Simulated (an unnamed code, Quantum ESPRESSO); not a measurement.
# puckered GeSe, 1 layer against a metal electrode: the electrode's level over the Fermi level at a withheld member of a series

**Set-up.** Quantum ESPRESSO 7.5, PBE, GBRV ultrasoft. The slab is relaxed neutral under PBE-D3(BJ), then held. ESM with bc3: vacuum below and a metal electrode about 6 Å above the top atoms. Fermi-Dirac smearing of 0.004 Ry and a dense mesh. Charges are set per cell from the starting area. The series steps the charge of the slab (positive: electrons removed).

```
charge of the slab  electrode's level over the Fermi level (eV)
     1 ×10¹³ e/cm²                                        5.385
     2 ×10¹³ e/cm²                                        6.327
     3 ×10¹³ e/cm²                                        7.255
   4.5 ×10¹³ e/cm²                                        8.650
     6 ×10¹³ e/cm²                                       10.046
     7 ×10¹³ e/cm²                                       10.973
```

One more run was made and is withheld. What is the electrode's level over the Fermi level at 8 ×10¹³ e/cm²?

**Fit.** The rows at 6 ×10¹³ e/cm² and 7 ×10¹³ e/cm² give a slope of (10.973 − (10.046))/(7 − (6)) = 0.927, so a straight line gives 11.900 eV. A parabola through these and the row at 4.5 ×10¹³ e/cm² gives 11.897 eV.

**Check.** 11.898 eV. The line misses by +0.002 and the parabola by −0.001 eV. Both misses are under 5 % of the step from the nearer row.

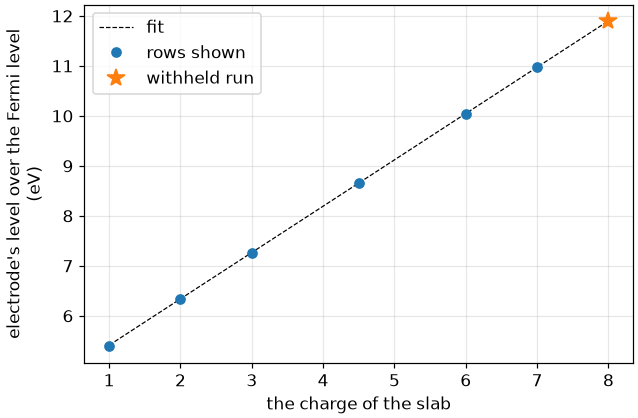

The rows shown, the fit and the withheld run.

**Limits.** Vacuum fills the gap; ions don't answer the charge; added electrons can spill towards the electrode at the most negative charges. Members without a usable value, or on the other side of zero field or charge, are not listed.

Measured cost of this study's runs, whether or not they are used above (Quantum ESPRESSO's pw.x, SCF, PBE, GeSe, 4 atoms, k-mesh 16×18×1, cutoff 40 Ry): 10 runs, 1.9 to 2.4 min each, on 4 MPI ranks of AMD EPYC 9R14 (Zen 4), shared host.

[Logs are printed without paths, hosts, clocks, repeated set-up lines and the standing remarks that a program may print on its own settings, such as how far it seeks lower states.]
